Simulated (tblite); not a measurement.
**Saddle-point search, with input and output: C₇H₁₄**

C₇H₁₄, SMILES CC1(C)CCCC1, computed with GFN2-xTB saddle search (eigenvector following) and harmonic vibrations, gas phase (tblite 0.8.0).

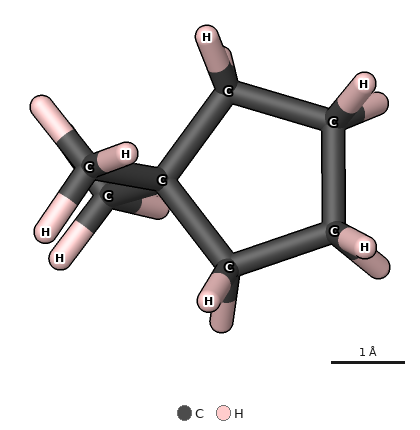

The input geometry (stick view, seen at a tilt).

Input
```
{"job": {"xc": "GFN2-xTB", "basis": "xTB", "kind": "saddle"}, "charge": 0, "multiplicity": 1}
C     -1.453403    -0.670070    -1.105106
C     -0.602497    -0.029448    -0.005628
C     -1.531114     0.524722     1.078006
C      0.271773     1.101006    -0.592045
C      1.748825     0.759898    -0.352200
C      1.807564    -0.586407     0.384975
C      0.366616    -1.070125     0.597583
H     -2.081264    -1.456019    -0.689331
H     -0.818974    -1.102641    -1.876093
H     -2.101500     0.071930    -1.567812
H     -2.224437     1.247518     0.651316
H     -0.954094     1.015139     1.859078
H     -2.110892    -0.276672     1.532419
H      0.078627     1.204708    -1.659800
H      0.017080     2.052817    -0.124722
H      2.282297     0.699159    -1.300798
H      2.233338     1.539161     0.236422
H      2.314734    -0.475613     1.343190
H      2.377024    -1.312879    -0.195257
H      0.217023    -2.040966     0.124459
H      0.163274    -1.195218     1.661344
```

The first line tells a small driver script what to run in tblite; the rest is the geometry in Å.

Run on 1 CPU thread, shared host.

Launched with:
```bash
OMP_NUM_THREADS=1 python <driver script> task.json out
```

The program's output
```
step      E/eV     max force
  0    -602.54164   0.0276
  1    -602.54275   0.0165
  2    -602.54278   0.0010
  3    -602.50030   0.8508
  4    -602.60803   0.0725
  5    -602.60444   0.0781
  6    -602.62273   0.1533
  7    -602.60994   0.0575
  8    -602.61480   0.0488
  9    -602.63003   0.0475
 10    -602.64917   0.0879
 11    -602.63792   0.0364
 12    -602.64891   0.0416
 13    -602.65961   0.0421
 14    -602.66984   0.0345
 15    -602.68268   0.0457
 16    -602.69334   0.0492
 17    -602.70049   0.0894
 18    -602.69487   0.0418
 19    -602.69787   0.0313
 20    -602.70088   0.0594
 21    -602.70239   0.0797
 22    -602.70180   0.0744
 23    -602.70126   0.0559
 24    -602.70071   0.0220
 25    -602.70004   0.0422
 26    -602.69887   0.1144
 27    -602.69993   0.0168
 28    -602.69954   0.0417
 29    -602.69978   0.0049
 30    -602.69961   0.0139
 31    -602.69955   0.0150
 32    -602.69956   0.0035
lowest wavenumbers (cm-1): -62.2 183.7 214.7 236.7 301.2 340.1
```

Trajectory as extended XYZ (Å, eV, eV/Å), 11 of the 12 frames kept, from step=0 to step=32
```
21
Properties=species:S:1:pos:R:3:forces:R:3 step=0 energy=-602.54164
C    -1.4534   -0.6701   -1.1051   -0.0010   0.0050   0.0070
C    -0.6025   -0.0294   -0.0056    0.0020  -0.0010   0.0000
C    -1.5311    0.5247    1.0780    0.0090  -0.0050  -0.0010
C     0.2718    1.1010   -0.5920   -0.0010  -0.0210  -0.0060
C     1.7488    0.7599   -0.3522    0.0000   0.0040   0.0020
C     1.8076   -0.5864    0.3850    0.0050   0.0050  -0.0020
C     0.3666   -1.0701    0.5976    0.0030   0.0180  -0.0010
H    -2.0813   -1.4560   -0.6893    0.0120  -0.0120  -0.0140
H    -0.8190   -1.1026   -1.8761   -0.0100   0.0050   0.0070
H    -2.1015    0.0719   -1.5678   -0.0020   0.0000   0.0030
H    -2.2244    1.2475    0.6513    0.0120   0.0020   0.0170
H    -0.9541    1.0151    1.8591   -0.0050   0.0060  -0.0010
H    -2.1109   -0.2767    1.5324   -0.0090   0.0010  -0.0170
H     0.0786    1.2047   -1.6598   -0.0060   0.0090   0.0050
H     0.0171    2.0528   -0.1247    0.0140  -0.0230  -0.0060
H     2.2823    0.6992   -1.3008    0.0060  -0.0130   0.0020
H     2.2333    1.5392    0.2364   -0.0170  -0.0040   0.0100
H     2.3147   -0.4756    1.3432    0.0100   0.0160   0.0030
H     2.3770   -1.3129   -0.1953   -0.0230  -0.0020  -0.0020
H     0.2170   -2.0410    0.1245   -0.0010   0.0170   0.0060
H     0.1633   -1.1952    1.6613    0.0030  -0.0070  -0.0120
21
Properties=species:S:1:pos:R:3:forces:R:3 step=2 energy=-602.54278
C    -1.4550   -0.6727   -1.1029    0.0000   0.0000   0.0000
C    -0.6026   -0.0297   -0.0061    0.0000   0.0000   0.0000
C    -1.5289    0.5279    1.0774    0.0000   0.0000   0.0000
C     0.2719    1.0973   -0.5971    0.0000   0.0000   0.0000
C     1.7487    0.7591   -0.3535    0.0000   0.0000   0.0000
C     1.8075   -0.5841    0.3883    0.0000   0.0000   0.0000
C     0.3668   -1.0684    0.5987    0.0000   0.0000   0.0000
H    -2.0589   -1.4801   -0.6930    0.0000  -0.0010   0.0000
H    -0.8221   -1.0798   -1.8885    0.0000   0.0000   0.0000
H    -2.1251    0.0619   -1.5455    0.0000   0.0000   0.0000
H    -2.2011    1.2741    0.6579    0.0000   0.0000   0.0000
H    -0.9498    0.9932    1.8721    0.0000   0.0000   0.0000
H    -2.1323   -0.2677    1.5103    0.0000   0.0000   0.0000
H     0.0776    1.2000   -1.6646    0.0000   0.0000   0.0000
H     0.0190    2.0497   -0.1316    0.0000   0.0000  -0.0010
H     2.2868    0.6955   -1.2993    0.0000   0.0000   0.0000
H     2.2271    1.5408    0.2364    0.0000   0.0000   0.0000
H     2.3150   -0.4681    1.3459    0.0000   0.0000   0.0000
H     2.3748   -1.3137   -0.1896    0.0000   0.0000   0.0000
H     0.2194   -2.0380    0.1234    0.0000   0.0000   0.0000
H     0.1612   -1.1972    1.6613    0.0000   0.0000   0.0000
21
Properties=species:S:1:pos:R:3:forces:R:3 step=5 energy=-602.60444
C    -1.3035   -0.6762   -1.1374    0.0130  -0.0050   0.0000
C    -0.6024   -0.0023    0.0439   -0.0030   0.0040   0.0020
C    -1.6583    0.4933    1.0339   -0.0090  -0.0030  -0.0050
C     0.2742    1.1677   -0.4445    0.0080  -0.0280   0.0170
C     1.7290    0.6844   -0.4873    0.0140   0.0010  -0.0030
C     1.7926   -0.6434    0.2846    0.0080   0.0200  -0.0400
C     0.3666   -0.9834    0.7337   -0.0160   0.0490  -0.0300
H    -1.8997   -1.5206   -0.7955    0.0170  -0.0010  -0.0070
H    -0.5772   -1.0362   -1.8621    0.0190   0.0020   0.0070
H    -1.9695    0.0267   -1.6347    0.0130  -0.0050  -0.0080
H    -2.3211    1.2132    0.5582   -0.0080  -0.0050  -0.0100
H    -1.1842    0.9753    1.8868   -0.0190  -0.0010  -0.0040
H    -2.2590   -0.3371    1.3998   -0.0050  -0.0020  -0.0110
H    -0.0515    1.5058   -1.4270   -0.0190   0.0420  -0.0060
H     0.1759    2.0102    0.2393    0.0260   0.0050   0.0480
H     2.0572    0.5385   -1.5175   -0.0380  -0.0050   0.0180
H     2.3916    1.4263   -0.0395   -0.0060  -0.0220  -0.0360
H     2.4519   -0.5592    1.1475    0.0240   0.0020   0.0060
H     2.1953   -1.4298   -0.3526   -0.0050  -0.0270  -0.0180
H     0.1131   -2.0111    0.4819   -0.0200  -0.0520   0.0090
H     0.2813   -0.8836    1.8139    0.0040   0.0300   0.0720
21
Properties=species:S:1:pos:R:3:forces:R:3 step=8 energy=-602.61480
C    -1.2879   -0.6791   -1.1387    0.0120  -0.0020  -0.0020
C    -0.6025    0.0004    0.0483    0.0010   0.0020   0.0040
C    -1.6697    0.4917    1.0273   -0.0120  -0.0030  -0.0040
C     0.2748    1.1731   -0.4302   -0.0070  -0.0110   0.0140
C     1.7250    0.6808   -0.4942   -0.0020  -0.0130  -0.0030
C     1.7891   -0.6501    0.2716   -0.0030   0.0020  -0.0100
C     0.3667   -0.9739    0.7459   -0.0040   0.0170   0.0000
H    -1.8813   -1.5269   -0.8007    0.0140  -0.0020  -0.0070
H    -0.5528   -1.0356   -1.8558    0.0240   0.0020   0.0020
H    -1.9541    0.0184   -1.6432    0.0140  -0.0020  -0.0090
H    -2.3310    1.2081    0.5443   -0.0100  -0.0050  -0.0100
H    -1.2060    0.9771    1.8838   -0.0180   0.0010   0.0010
H    -2.2697   -0.3409    1.3888   -0.0090  -0.0060  -0.0090
H    -0.0591    1.5324   -1.4029   -0.0150   0.0330   0.0070
H     0.1912    2.0029    0.2709    0.0150   0.0060   0.0460
H     2.0374    0.5367   -1.5279   -0.0200  -0.0150  -0.0310
H     2.3971    1.4165   -0.0537    0.0200   0.0020  -0.0170
H     2.4653   -0.5761    1.1228    0.0150  -0.0050  -0.0050
H     2.1702   -1.4399   -0.3749   -0.0110  -0.0170  -0.0180
H     0.1040   -2.0061    0.5176   -0.0110  -0.0110   0.0250
H     0.2955   -0.8511    1.8261    0.0090   0.0280   0.0270
21
Properties=species:S:1:pos:R:3:forces:R:3 step=11 energy=-602.63792
C    -1.2531   -0.6845   -1.1413    0.0150   0.0000  -0.0010
C    -0.6023    0.0060    0.0586   -0.0010   0.0020   0.0050
C    -1.6949    0.4858    1.0147   -0.0090  -0.0030  -0.0050
C     0.2753    1.1842   -0.4020    0.0010   0.0050   0.0130
C     1.7182    0.6752   -0.5053   -0.0040  -0.0060  -0.0090
C     1.7781   -0.6681    0.2403   -0.0030  -0.0100  -0.0050
C     0.3685   -0.9502    0.7755    0.0040   0.0040   0.0140
H    -1.8457   -1.5369   -0.8138    0.0160  -0.0030  -0.0080
H    -0.4984   -1.0362   -1.8402    0.0220   0.0040   0.0060
H    -1.9145    0.0046   -1.6636    0.0170  -0.0030  -0.0070
H    -2.3566    1.1911    0.5162   -0.0090  -0.0060  -0.0100
H    -1.2550    0.9810    1.8783   -0.0210  -0.0020  -0.0020
H    -2.2898   -0.3539    1.3680   -0.0090  -0.0060  -0.0100
H    -0.0731    1.5788   -1.3564   -0.0060   0.0220   0.0250
H     0.2150    1.9913    0.3287    0.0140  -0.0090   0.0270
H     2.0066    0.5417   -1.5479   -0.0220  -0.0080  -0.0120
H     2.4092    1.3963   -0.0687    0.0070  -0.0100  -0.0210
H     2.4963   -0.6292    1.0597    0.0020  -0.0120  -0.0260
H     2.1009   -1.4610   -0.4349   -0.0240  -0.0010  -0.0060
H     0.0841   -1.9894    0.6093   -0.0030   0.0150   0.0330
H     0.3332   -0.7679    1.8501    0.0130   0.0260  -0.0010
21
Properties=species:S:1:pos:R:3:forces:R:3 step=17 energy=-602.70049
C    -1.1313   -0.6907   -1.1453    0.0080   0.0030   0.0020
C    -0.6005    0.0266    0.0966   -0.0050  -0.0040   0.0080
C    -1.7740    0.4612    0.9722    0.0020   0.0010  -0.0030
C     0.2823    1.2187   -0.3020   -0.0060  -0.0040   0.0050
C     1.6815    0.6455   -0.5583   -0.0030  -0.0210   0.0030
C     1.7304   -0.7169    0.1579    0.0080  -0.0480   0.0240
C     0.3781   -0.8730    0.8653    0.0310  -0.0300   0.0330
H    -1.7083   -1.5682   -0.8596    0.0080   0.0000  -0.0020
H    -0.3145   -1.0099   -1.7870    0.0000   0.0060   0.0060
H    -1.7803   -0.0296   -1.7168    0.0100  -0.0040   0.0000
H    -2.4278    1.1377    0.4254    0.0020  -0.0050  -0.0030
H    -1.4196    0.9743    1.8644   -0.0110  -0.0060  -0.0090
H    -2.3572   -0.4030    1.2837   -0.0010  -0.0010  -0.0050
H    -0.1105    1.7370   -1.1761   -0.0030   0.0110   0.0060
H     0.3168    1.9319    0.5227    0.0050  -0.0010   0.0140
H     1.8551    0.5194   -1.6265   -0.0040  -0.0040  -0.0180
H     2.4496    1.3199   -0.1821    0.0160   0.0050  -0.0010
H     2.5548   -0.7652    0.8728   -0.0630  -0.0060  -0.0620
H     1.8791   -1.5220   -0.5661   -0.0260   0.0590   0.0620
H     0.0450   -1.9124    0.8852    0.0260   0.0680   0.0150
H     0.4532   -0.5227    1.8986    0.0080  -0.0170  -0.0750
21
Properties=species:S:1:pos:R:3:forces:R:3 step=20 energy=-602.70088
C    -1.1321   -0.6998   -1.1399    0.0050   0.0010   0.0000
C    -0.6002    0.0258    0.0965    0.0000   0.0000   0.0040
C    -1.7732    0.4622    0.9715   -0.0020   0.0000  -0.0020
C     0.2795    1.2179   -0.3116    0.0010  -0.0010   0.0040
C     1.6903    0.6559   -0.5375    0.0110  -0.0120  -0.0040
C     1.7212   -0.7273    0.1389    0.0160  -0.0220   0.0020
C     0.3821   -0.8660    0.8688    0.0160  -0.0110   0.0160
H    -1.7071   -1.5766   -0.8481    0.0090  -0.0010  -0.0020
H    -0.3165   -1.0206   -1.7818    0.0040   0.0050   0.0020
H    -1.7831   -0.0428   -1.7138    0.0050  -0.0030   0.0000
H    -2.4316    1.1311    0.4210    0.0000  -0.0020  -0.0030
H    -1.4193    0.9837    1.8587   -0.0080  -0.0030  -0.0030
H    -2.3513   -0.4024    1.2912   -0.0030  -0.0020  -0.0050
H    -0.1062    1.7159   -1.2005   -0.0020   0.0070   0.0070
H     0.2944    1.9475    0.4992    0.0050  -0.0020   0.0090
H     1.9055    0.5649   -1.6026   -0.0080  -0.0020   0.0120
H     2.4413    1.3211   -0.1106   -0.0070  -0.0160  -0.0120
H     2.5600   -0.8194    0.8309   -0.0410  -0.0010  -0.0430
H     1.8280   -1.5146   -0.6103   -0.0150   0.0390   0.0380
H     0.0454   -1.9022    0.9130    0.0100   0.0310   0.0110
H     0.4749   -0.4960    1.8923    0.0050  -0.0040  -0.0310
21
Properties=species:S:1:pos:R:3:forces:R:3 step=23 energy=-602.70126
C    -1.1242   -0.7175   -1.1279    0.0020   0.0110   0.0050
C    -0.5985    0.0267    0.1004    0.0030   0.0040  -0.0010
C    -1.7777    0.4652    0.9653   -0.0020   0.0000   0.0000
C     0.2769    1.2175   -0.3251    0.0110   0.0110  -0.0030
C     1.7036    0.6683   -0.5010    0.0210   0.0040  -0.0150
C     1.6985   -0.7493    0.0985    0.0240   0.0040  -0.0110
C     0.3916   -0.8459    0.8833    0.0000  -0.0010   0.0000
H    -1.6534   -1.6196   -0.8291   -0.0080  -0.0160   0.0050
H    -0.3112   -0.9983   -1.7905    0.0130  -0.0040  -0.0060
H    -1.8147   -0.0870   -1.6842   -0.0060   0.0080  -0.0040
H    -2.4275    1.1384    0.4098   -0.0010  -0.0010   0.0000
H    -1.4322    0.9817    1.8585    0.0000   0.0010   0.0010
H    -2.3627   -0.3985    1.2745    0.0000   0.0010   0.0000
H    -0.0961    1.6803   -1.2387    0.0060  -0.0050   0.0170
H     0.2621    1.9749    0.4605    0.0060  -0.0150  -0.0130
H     1.9887    0.6410   -1.5541   -0.0140   0.0010   0.0460
H     2.4240    1.3062    0.0142   -0.0350  -0.0350  -0.0260
H     2.5661   -0.9266    0.7347   -0.0200   0.0100  -0.0180
H     1.7148   -1.4988   -0.6947    0.0020   0.0240   0.0240
H     0.0461   -1.8735    0.9889   -0.0010  -0.0020  -0.0030
H     0.5280   -0.4267    1.8819   -0.0030  -0.0020   0.0010
21
Properties=species:S:1:pos:R:3:forces:R:3 step=26 energy=-602.69887
C    -1.1572   -0.7370   -1.1141    0.0030   0.0000   0.0030
C    -0.5973    0.0207    0.0915   -0.0010   0.0050  -0.0020
C    -1.7555    0.4781    0.9759    0.0020  -0.0010   0.0020
C     0.2720    1.2053   -0.3728    0.0270   0.0400  -0.0100
C     1.7261    0.6966   -0.4376    0.0310   0.0370  -0.0190
C     1.6962   -0.7527    0.0709    0.0210   0.0120  -0.0190
C     0.3982   -0.8543    0.8661    0.0000   0.0010  -0.0050
H    -1.6884   -1.6302   -0.7905    0.0030   0.0040  -0.0010
H    -0.3609   -1.0354   -1.7904   -0.0040   0.0010   0.0050
H    -1.8540   -0.1080   -1.6646    0.0010   0.0010   0.0000
H    -2.4163    1.1435    0.4240    0.0010  -0.0010   0.0010
H    -1.3877    1.0087    1.8520   -0.0020  -0.0030  -0.0050
H    -2.3358   -0.3784    1.3136    0.0030   0.0040  -0.0020
H    -0.0677    1.5845   -1.3381    0.0270  -0.0200   0.0560
H     0.1925    2.0226    0.3480    0.0110  -0.0480  -0.0480
H     2.1260    0.7484   -1.4535   -0.0420   0.0000   0.1020
H     2.3701    1.3096    0.1992   -0.0690  -0.0630  -0.0660
H     2.5694   -0.9914    0.6785   -0.0160   0.0090  -0.0150
H     1.6756   -1.4510   -0.7678    0.0040   0.0230   0.0240
H     0.0527   -1.8822    0.9698    0.0000   0.0000   0.0000
H     0.5439   -0.4389    1.8650    0.0000   0.0000  -0.0010
21
Properties=species:S:1:pos:R:3:forces:R:3 step=29 energy=-602.69978
C    -1.1479   -0.7310   -1.1182    0.0000   0.0000   0.0000
C    -0.5977    0.0224    0.0941    0.0000   0.0000   0.0000
C    -1.7616    0.4745    0.9732    0.0000   0.0000   0.0000
C     0.2735    1.2086   -0.3592    0.0010   0.0010   0.0000
C     1.7190    0.6882   -0.4565    0.0010   0.0010  -0.0010
C     1.6973   -0.7512    0.0792    0.0010   0.0000   0.0000
C     0.3961   -0.8524    0.8707    0.0000   0.0000   0.0000
H    -1.6797   -1.6263   -0.8018    0.0000   0.0000   0.0000
H    -0.3464   -1.0254   -1.7898    0.0000   0.0000   0.0000
H    -1.8419   -0.1009   -1.6710    0.0000   0.0000   0.0000
H    -2.4198    1.1416    0.4201    0.0000   0.0000   0.0000
H    -1.4001    1.0017    1.8537    0.0000   0.0000   0.0000
H    -2.3429   -0.3840    1.3034    0.0000   0.0000   0.0000
H    -0.0757    1.6120   -1.3091    0.0010   0.0000   0.0020
H     0.2133    2.0083    0.3800    0.0010  -0.0020  -0.0010
H     2.0856    0.7170   -1.4824   -0.0030  -0.0010   0.0030
H     2.3844    1.3081    0.1448   -0.0020  -0.0020  -0.0040
H     2.5685   -0.9704    0.6958   -0.0010   0.0010   0.0000
H     1.6889   -1.4648   -0.7454    0.0000   0.0000   0.0010
H     0.0508   -1.8804    0.9734    0.0000   0.0000   0.0000
H     0.5383   -0.4372    1.8701    0.0000   0.0000   0.0000
21
Properties=species:S:1:pos:R:3:forces:R:3 step=32 energy=-602.69956
C    -1.1604   -0.7374   -1.1131    0.0000   0.0000   0.0000
C    -0.5972    0.0202    0.0907    0.0000   0.0000   0.0000
C    -1.7529    0.4793    0.9773    0.0000   0.0000   0.0000
C     0.2723    1.2036   -0.3769    0.0010   0.0010   0.0000
C     1.7257    0.6984   -0.4332    0.0010   0.0010  -0.0010
C     1.6973   -0.7514    0.0698    0.0000   0.0000  -0.0010
C     0.3986   -0.8562    0.8636    0.0000   0.0000   0.0000
H    -1.6946   -1.6280   -0.7877    0.0000   0.0000   0.0000
H    -0.3654   -1.0401   -1.7889    0.0000   0.0000   0.0000
H    -1.8550   -0.1068   -1.6646    0.0000   0.0000   0.0000
H    -2.4146    1.1446    0.4263    0.0000   0.0000   0.0000
H    -1.3828    1.0104    1.8519    0.0000   0.0000   0.0000
H    -2.3328   -0.3764    1.3171    0.0000   0.0000   0.0000
H    -0.0629    1.5751   -1.3447    0.0010  -0.0010   0.0020
H     0.1888    2.0243    0.3364    0.0000  -0.0010  -0.0020
H     2.1316    0.7555   -1.4429   -0.0010   0.0000   0.0030
H     2.3612    1.3084    0.2093   -0.0020  -0.0020  -0.0020
H     2.5698   -0.9904    0.6770    0.0000   0.0000   0.0000
H     1.6785   -1.4463   -0.7704    0.0000   0.0000   0.0000
H     0.0535   -1.8846    0.9642    0.0000   0.0000   0.0000
H     0.5434   -0.4436    1.8638    0.0000   0.0000   0.0000
```

Key numbers

- outcome: converged
- total energy: −602.6996 eV
- point group: C1
- wall time: 8.3 s
- peak memory: 0.19 GiB

Hardware: one thread of Arm Neoverse V1. The machine was shared with other jobs.
